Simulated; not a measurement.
# Bands of honeycomb SiC 6 layers along high-symmetry lines

Honeycomb SiC 6 layers, a = 3.139 Å in the plane. These bands were calculated with the PBE functional (a plane-wave cutoff of 420 eV and 18 × 18 × 1 k-points). Zero is the top of the valence band.

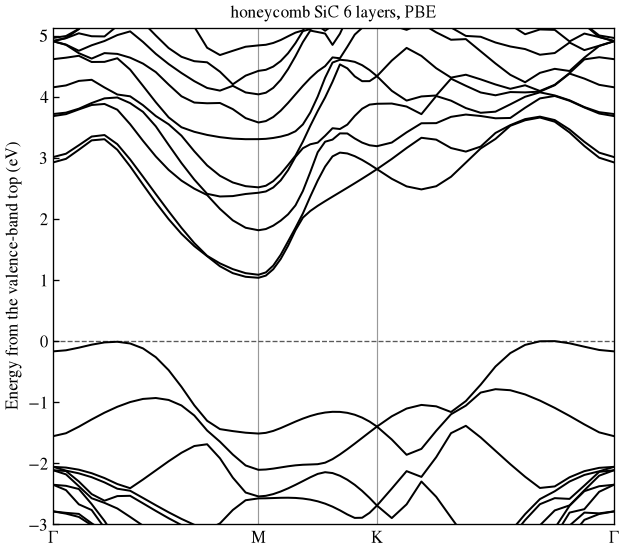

Along this path the valence-band top lies between Γ and K (about 25 % of the way from Γ) and the conduction-band bottom at M. That makes an indirect gap of 1.04 eV. Vertical transitions start at 2.47 eV, between M and Γ (about 44 % of the way from M). Another maximum, between Γ and M (about 31 % of the way from Γ), lies only 10 meV lower. Gaps from PBE tend to fall short of measured ones, often by a third or more.

The run (SCF, bands and DOS, PBE-D3(BJ), SiC, 12 atoms, k-mesh 18×18×1, cutoff 420 eV) took 33 s on 2 threads of AMD EPYC 7R13 (Zen 3), shared host.
